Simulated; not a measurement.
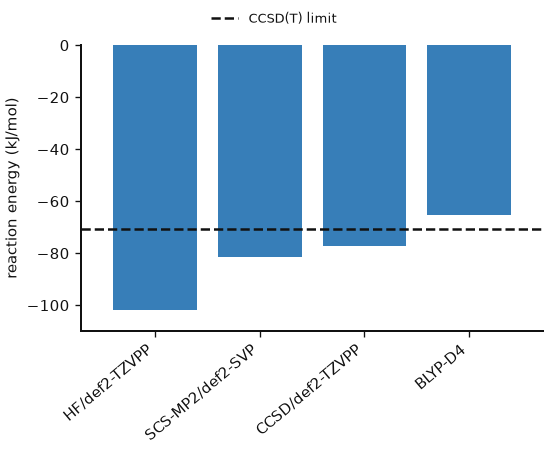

Electronic reaction energy of C₂H₉AsSi (C[As](C)[SiH3]) + CH₄GeO ([CH3][Ge][OH]) [singlet] → CH₆GeOSi ([CH3][Ge][O][SiH3]) [singlet] + C₂H₇As (C[AsH]C) (SMILES in brackets) at several levels (functionals in def2-TZVPP unless a basis is named), isolated molecules at PBE0-D4 triple-zeta geometries, minima by their frequencies, no zero-point or thermal terms. The line is frozen-core CCSD(T) at the basis limit (MP2 extrapolated from triple and quadruple zeta, plus CCSD(T) less MP2 in a smaller set). The distance of SCS-MP2/def2-SVP and CCSD/def2-TZVPP to the limit includes basis error.

**What do zero-point energy and temperature add?**

Zero-point change −3.8 kJ/mol; at 298.15 K and 1 bar the CCSD(T) limit plus thermal terms gives an enthalpy of reaction of −75.0 and a free energy of −76.7 kJ/mol (harmonic PBE0-D4 modes, ideal gas).

**What range do the values span, the line included?**

From −101.7 kJ/mol (HF/def2-TZVPP) to −65.4 kJ/mol (BLYP-D4).

Caveats: no scalar relativity up to krypton; outer-core shells are correlated without core-valence functions, which makes the correlated values less sure; one conformer of each flexible molecule.
